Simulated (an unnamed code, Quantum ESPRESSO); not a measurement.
## LiHgBr3 (Pm-3m): zone-centre phonons

Wanted: the vibrations of LiHgBr3 (Pm-3m) at Γ, by two programs.

Calculated with Quantum ESPRESSO 7.5; DFT LDA, scalar-relativistic, plane waves, JTH PAW pseudopotentials.

The structure was built from a prototype and need not be the compound's stable phase.

**1. Starting point**

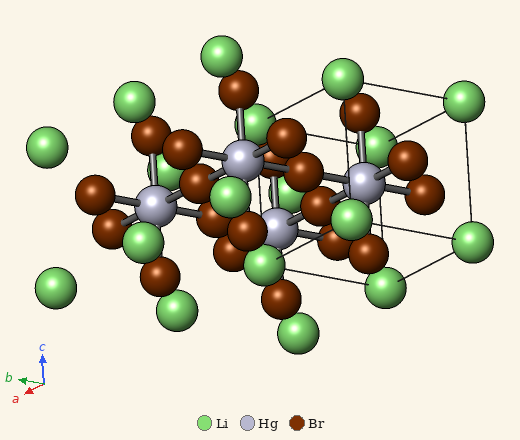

The starting structure, seen from a free direction (lithium green, mercury light grey, bromine brown). 2×2×1 cells are drawn. Some periodic images of atoms are drawn too.

**2. A first look**

Before anything dear is run, a loose run with smearing shows whether this is a metal and how far the cell is from rest.

probe.in reads:

```
&CONTROL
  calculation = 'scf'
  prefix      = 'x'
  outdir      = './tmp'
  pseudo_dir  = './pseudo'
  tprnfor     = .true.
  tstress     = .true.
  verbosity   = 'high'
/
&SYSTEM
  ibrav       = 0
  nat         = 5
  ntyp        = 3
  ecutwfc     = 50.0
  ecutrho     = 250.0
  occupations = 'smearing'
  smearing    = 'gaussian'
  degauss     = 0.01
/
&ELECTRONS
  conv_thr         = 1.0d-07
  mixing_beta      = 0.7
  electron_maxstep = 100
/
ATOMIC_SPECIES
 Li      6.9400  Li.upf
 Hg    200.5920  Hg.upf
 Br     79.9040  Br.upf
CELL_PARAMETERS angstrom
     3.898810000    0.000000000    0.000000000
     0.000000000    3.898810000    0.000000000
     0.000000000    0.000000000    3.898810000
ATOMIC_POSITIONS crystal
 Li     0.000000000   0.000000000   0.000000000
 Hg     0.500000000   0.500000000   0.500000000
 Br     0.000000000   0.500000000   0.500000000
 Br     0.500000000   0.000000000   0.500000000
 Br     0.500000000   0.500000000   0.000000000
K_POINTS automatic
 6 6 6 0 0 0
```

Command:

```console
> OMP_NUM_THREADS=1 mpirun -n 4 pw.x -nk 4 -in probe.in > probe.out
```

The log of the run:

```text
[banners, grids, parts of the stress and lines that vanish by symmetry left out]
Program PWSCF v.7.5
     file Li.upf: wavefunction(s)  1S 2S 0S 2P 0P renormalized
     file Hg.upf: wavefunction(s)  6S 0S 6P 0P 5D 0D renormalized
[...]
kinetic-energy cutoff     =      50.0000  Ry
     charge density cutoff     =     250.0000  Ry
     scf convergence threshold =      1.0E-07
[...]
Exchange-correlation= SLA PW NOGX NOGC
                           (   1   4   0   0   0   0   0)
[...]
48 Sym. Ops., with inversion, found
[...]
(     0          1          0      )
                  (     0          0          1      )
[...]
(  0.0000000  1.0000000  0.0000000 )
                  (  0.0000000  0.0000000  1.0000000 )
[...]
(     0         -1          0      )
[...]
( -1.0000000  0.0000000  0.0000000 )
                  (  0.0000000  1.0000000  0.0000000 )
[...]
number of k points=    20  Gaussian smearing, width (Ry)=  0.0100
[...]
End of self-consistent calculation
[...]
the Fermi energy is    19.8920 ev
!    total energy              =   -1388.77834946 Ry
[...]
convergence has been achieved in  11 iterations
[...]
atom    1 type  1   force =     0.00000000    0.00000000    0.00000000
     atom    2 type  2   force =     0.00000000    0.00000000    0.00000000
     atom    3 type  3   force =     0.00000000    0.00000000    0.00000000
     atom    4 type  3   force =     0.00000000    0.00000000    0.00000000
     atom    5 type  3   force =     0.00000000    0.00000000    0.00000000
[...]
Total force =     0.000000     Total SCF correction =     0.000000
[...]
total   stress  (Ry/bohr**3)                   (kbar)     P=     3128.99
[...]
XML data file, charge density, pseudopotentials, collected wavefunctions

   JOB DONE.
```

It took 7.3 s on 4 MPI ranks of Arm Neoverse V2, shared host; 29 s of CPU time.

This step gave:

| Property | Result |
| --- | --- |
| volume per atom | 11.85 Å³ |
| pressure | 312.9 GPa |
| gap on the k-mesh | 0 eV |

No gap opens on this mesh, so smearing is kept; the start stands at 313 GPa.

**3. Relaxation**

Frequencies change by per cents with a per cent of volume, so the structure is first brought to rest at this level of theory.

relax.in reads:

```
&CONTROL
  calculation   = 'vc-relax'
  prefix        = 'x'
  outdir        = './tmp'
  pseudo_dir    = './pseudo'
  tprnfor       = .true.
  tstress       = .true.
  forc_conv_thr = 2.0d-05
  etot_conv_thr = 1.0d-07
  nstep         = 40
/
&SYSTEM
  ibrav       = 0
  nat         = 5
  ntyp        = 3
  ecutwfc     = 50.0
  ecutrho     = 250.0
  occupations = 'smearing'
  smearing    = 'mv'
  degauss     = 0.02
/
&ELECTRONS
  conv_thr         = 1.0d-11
  mixing_beta      = 0.7
  electron_maxstep = 100
/
&IONS
/
&CELL
  press_conv_thr = 0.1
/
ATOMIC_SPECIES
 Li      6.9400  Li.upf
 Hg    200.5920  Hg.upf
 Br     79.9040  Br.upf
CELL_PARAMETERS angstrom
     3.898810000    0.000000000    0.000000000
     0.000000000    3.898810000    0.000000000
     0.000000000    0.000000000    3.898810000
ATOMIC_POSITIONS crystal
 Li     0.000000000   0.000000000   0.000000000
 Hg     0.500000000   0.500000000   0.500000000
 Br     0.000000000   0.500000000   0.500000000
 Br     0.500000000   0.000000000   0.500000000
 Br     0.500000000   0.500000000   0.000000000
K_POINTS automatic
 8 8 8 0 0 0
```

Command:

```console
> OMP_NUM_THREADS=1 mpirun -n 4 pw.x -nk 4 -in relax.in > relax.out
```

The log of the run:

```text
[banners, grids, parts of the stress and lines that vanish by symmetry left out]
[banner, memory and clock lines left out]
Program PWSCF v.7.5

[...]
kinetic-energy cutoff     =      50.0000  Ry
     charge density cutoff     =     250.0000  Ry
     scf convergence threshold =      1.0E-11
[...]
energy convergence thresh.=      1.0E-07
     force convergence thresh. =      2.0E-05
     press convergence thresh. =      1.0E-01
     Exchange-correlation= SLA PW NOGX NOGC
                           (   1   4   0   0   0   0   0)
[...]
48 Sym. Ops., with inversion, found
[...]
number of k points=    35  Marzari-Vanderbilt smearing, width (Ry)=  0.0200
[...]
End of self-consistent calculation
[...]
the Fermi energy is    19.3283 ev
!    total energy              =   -1388.79896572 Ry
[...]
convergence has been achieved in  19 iterations
[...]
atom    1 type  1   force =     0.00000000    0.00000000    0.00000000
     atom    2 type  2   force =     0.00000000    0.00000000    0.00000000
     atom    3 type  3   force =     0.00000000    0.00000000    0.00000000
     atom    4 type  3   force =     0.00000000    0.00000000    0.00000000
     atom    5 type  3   force =     0.00000000    0.00000000    0.00000000
     Total force =     0.000000     Total SCF correction =     0.000000
[...]
total   stress  (Ry/bohr**3)                   (kbar)     P=     3175.30
[...]
number of bfgs steps    =   0
[...]
CELL_PARAMETERS (angstrom)
[...]
ATOMIC_POSITIONS (crystal)
Li               0.0000000000        0.0000000000        0.0000000000
Hg               0.5000000000        0.5000000000        0.5000000000
Br               0.0000000000        0.5000000000        0.5000000000
Br               0.5000000000        0.0000000000        0.5000000000
[...]
New effective cutoffs (rho, wfc):  196.52   39.49
[...]
c_bands:  1 eigenvalues not converged
     c_bands:  2 eigenvalues not converged
     c_bands:  2 eigenvalues not converged
     c_bands:  1 eigenvalues not converged
[...]
End of self-consistent calculation
[...]
the Fermi energy is    12.4553 ev
!    total energy              =   -1390.82409031 Ry
[...]
convergence has been achieved in  12 iterations
[...]
atom    1 type  1   force =     0.00000000    0.00000000    0.00000000
     atom    2 type  2   force =     0.00000000    0.00000000    0.00000000
     atom    3 type  3   force =     0.00000000    0.00000000    0.00000000
     atom    4 type  3   force =     0.00000000    0.00000000    0.00000000
     atom    5 type  3   force =     0.00000000    0.00000000    0.00000000
     Total force =     0.000000     Total SCF correction =     0.000000
[...]
total   stress  (Ry/bohr**3)                   (kbar)     P=      902.17
[...]
number of bfgs steps    =   1
[...]
CELL_PARAMETERS (angstrom)
[...]
ATOMIC_POSITIONS (crystal)
[...]
New effective cutoffs (rho, wfc):  174.12   34.99
[...]
End of self-consistent calculation
[...]
the Fermi energy is     9.2247 ev
!    total energy              =   -1391.31139247 Ry
[...]
convergence has been achieved in  15 iterations
[...]
atom    1 type  1   force =     0.00000000    0.00000000    0.00000000
     atom    2 type  2   force =     0.00000000    0.00000000    0.00000000
[...]
number of bfgs steps    =   5
[...]
the Fermi energy is     2.9183 ev
!    total energy              =   -1391.66946059 Ry
[...]
convergence has been achieved in  12 iterations
[...]
Total force =     0.000000     Total SCF correction =     0.000000
[...]
total   stress  (Ry/bohr**3)                   (kbar)     P=        2.84
[...]
number of bfgs steps    =   6
[...]
the Fermi energy is     2.8324 ev
!    total energy              =   -1391.66953884 Ry
[...]
convergence has been achieved in  10 iterations
[...]
Total force =     0.000000     Total SCF correction =     0.000000
[...]
total   stress  (Ry/bohr**3)                   (kbar)     P=        0.22
[...]
number of bfgs steps    =   7
[...]
New effective cutoffs (rho, wfc):  130.65   26.25
[...]
the Fermi energy is     2.8253 ev
!    total energy              =   -1391.66953933 Ry
[...]
convergence has been achieved in   8 iterations
[...]
Total force =     0.000000     Total SCF correction =     0.000000
[...]
total   stress  (Ry/bohr**3)                   (kbar)     P=        0.00
[...]
number of bfgs steps    =   8
[...]
small trust_radius: resetting bfgs history
[...]
CELL_PARAMETERS (angstrom)
[...]
ATOMIC_POSITIONS (crystal)
[...]
New effective cutoffs (rho, wfc):  130.65   26.25
[...]
End of self-consistent calculation
[...]
the Fermi energy is     2.8253 ev
!    total energy              =   -1391.66953933 Ry
[...]
convergence has been achieved in   3 iterations
[...]
atom    3 type  3   force =     0.00000000    0.00000000    0.00000000
     atom    4 type  3   force =     0.00000000    0.00000000    0.00000000
     atom    5 type  3   force =     0.00000000    0.00000000    0.00000000
     Total force =     0.000000     Total SCF correction =     0.000000
[...]
total   stress  (Ry/bohr**3)                   (kbar)     P=        0.00
[...]
bfgs converged in  10 scf cycles and   9 bfgs steps
[...]
End of BFGS Geometry Optimization
     Final enthalpy           =   -1391.6695393258 Ry
     File ./tmp/x.bfgs deleted, as requested
[...]
CELL_PARAMETERS (angstrom)
[...]
ATOMIC_POSITIONS (crystal)
[...]
Br               0.5000000000        0.0000000000        0.5000000000
Br               0.5000000000        0.5000000000        0.0000000000
[...]
Final scf calculation at the relaxed structure.
[...]
kinetic-energy cutoff     =      50.0000  Ry
     charge density cutoff     =     250.0000  Ry
     scf convergence threshold =      1.0E-13
[...]
press convergence thresh. =      1.0E-01
     Exchange-correlation= SLA PW NOGX NOGC
                           (   1   4   0   0   0   0   0)
[...]
48 Sym. Ops., with inversion, found
[...]
number of k points=    35  Marzari-Vanderbilt smearing, width (Ry)=  0.0200
[...]
c_bands:  2 eigenvalues not converged
     c_bands:  2 eigenvalues not converged
[...]
End of self-consistent calculation
[...]
the Fermi energy is     2.8118 ev
!    total energy              =   -1391.67579577 Ry
[...]
convergence has been achieved in  13 iterations
[...]
atom    1 type  1   force =     0.00000000    0.00000000    0.00000000
     atom    2 type  2   force =     0.00000000    0.00000000    0.00000000
     atom    3 type  3   force =     0.00000000    0.00000000    0.00000000
     atom    4 type  3   force =     0.00000000    0.00000000    0.00000000
     atom    5 type  3   force =     0.00000000    0.00000000    0.00000000
     Total force =     0.000000     Total SCF correction =     0.000000
[...]
total   stress  (Ry/bohr**3)                   (kbar)     P=        2.09
[...]
XML data file, charge density, pseudopotentials, collected wavefunctions
```

The job ended after 2.5 min (4 MPI ranks; 10 min of CPU time).

The steps of the relaxation:

```
step  energy less that of the first step (eV)  largest force (eV/Å)  pressure (GPa)  volume (Å³)
   1                                   0.0000                0.0000          317.53        59.26
   2                                 -27.5532                0.0000           90.22        84.38
   3                                 -34.1833                0.0000           42.43       101.19
   4                                 -37.7520                0.0000           15.76       122.09
   5                                 -38.8061                0.0000            5.37       138.97
   6                                 -39.0282                0.0000            1.55       149.66
   7                                 -39.0551                0.0000            0.28       154.46
   8                                 -39.0561                0.0000            0.02       155.58
   9                                 -39.0561                0.0000            0.00       155.68
  10                                 -39.0561                0.0000            0.00       155.68
  11                                 -39.1413                0.0000            0.21       155.68
```

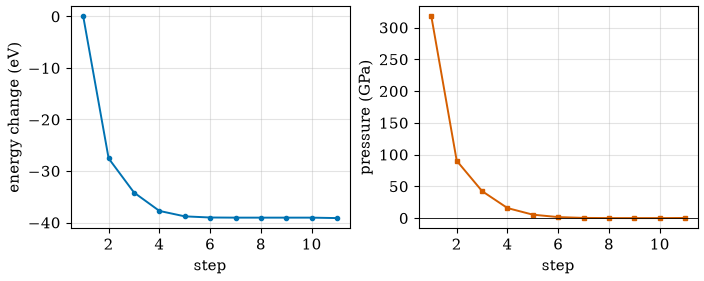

Energy and pressure along the relaxation.

```
     cell as run  before  after    change
           a (Å)   3.899  5.379   +38.0 %
           b (Å)   3.899  5.379   +38.0 %
           c (Å)   3.899  5.379   +38.0 %
volume (Å³/atom)   11.85  31.14  +162.7 %
```

The last row of the table of steps is pw.x's closing run on a basis chosen anew for the final cell, so its energy can jump.

Read from the output:

```yaml
volume_per_atom: 31.14 Å³
pressure: 0.209 GPa
```

The volume changes by +162.7 % from the cell with which this run began.

**4. Self-consistent run for the response**

Perturbation theory inherits every error of the wavefunctions, so the threshold is set near the limit of the arithmetic. Smearing stays on, as the first look found no gap above 0.3 eV.

scf.in reads:

```
&CONTROL
  calculation = 'scf'
  prefix      = 'x'
  outdir      = './tmp'
  pseudo_dir  = './pseudo'
  tprnfor     = .true.
  tstress     = .true.
/
&SYSTEM
  ibrav       = 0
  nat         = 5
  ntyp        = 3
  ecutwfc     = 50.0
  ecutrho     = 250.0
  occupations = 'smearing'
  smearing    = 'mv'
  degauss     = 0.02
/
&ELECTRONS
  conv_thr         = 1.0d-12
  mixing_beta      = 0.7
  electron_maxstep = 100
/
ATOMIC_SPECIES
 Li      6.9400  Li.upf
 Hg    200.5920  Hg.upf
 Br     79.9040  Br.upf
CELL_PARAMETERS angstrom
     5.379491328    0.000000000    0.000000000
     0.000000000    5.379491328    0.000000000
     0.000000000    0.000000000    5.379491328
ATOMIC_POSITIONS crystal
 Li     0.000000000   0.000000000   0.000000000
 Hg     0.500000000   0.500000000   0.500000000
 Br     0.000000000   0.500000000   0.500000000
 Br     0.500000000   0.000000000   0.500000000
 Br     0.500000000   0.500000000   0.000000000
K_POINTS automatic
 8 8 8 0 0 0
```

Command:

```console
> OMP_NUM_THREADS=1 mpirun -n 4 pw.x -nk 4 -in scf.in > scf.out
```

The log of the run:

```text
[banners, grids, parts of the stress and lines that vanish by symmetry left out]
[banner, memory and clock lines left out]
Program PWSCF v.7.5

[...]
kinetic-energy cutoff     =      50.0000  Ry
     charge density cutoff     =     250.0000  Ry
     scf convergence threshold =      1.0E-12
[...]
Exchange-correlation= SLA PW NOGX NOGC
                           (   1   4   0   0   0   0   0)
[...]
48 Sym. Ops., with inversion, found
[...]
number of k points=    35  Marzari-Vanderbilt smearing, width (Ry)=  0.0200
[...]
End of self-consistent calculation
[...]
the Fermi energy is     2.8118 ev
!    total energy              =   -1391.67579577 Ry
[...]
convergence has been achieved in  12 iterations
[...]
atom    1 type  1   force =     0.00000000    0.00000000    0.00000000
     atom    2 type  2   force =     0.00000000    0.00000000    0.00000000
     atom    3 type  3   force =     0.00000000    0.00000000    0.00000000
     atom    4 type  3   force =     0.00000000    0.00000000    0.00000000
     atom    5 type  3   force =     0.00000000    0.00000000    0.00000000
     Total force =     0.000000     Total SCF correction =     0.000000
[...]
total   stress  (Ry/bohr**3)                   (kbar)     P=        2.09
[...]
XML data file, charge density, pseudopotentials, collected wavefunctions
```

Run time: 30 s. Hardware: 4 MPI ranks.

The cell stands at 0.21 GPa, close enough for stiff modes, while soft ones can move.

(Part 1 of 3 ends here.)

[Host names and launcher messages were left out of these logs when they were recorded.]

[Logs are printed without paths, hosts, clocks, repeated set-up lines and the standing remarks that a program may print on its own settings, such as how far it seeks lower states.]

[Hosts, paths, dates, database ids (printed as entryN), source tags and the programs' standing remarks are cut or masked in the printed files.]
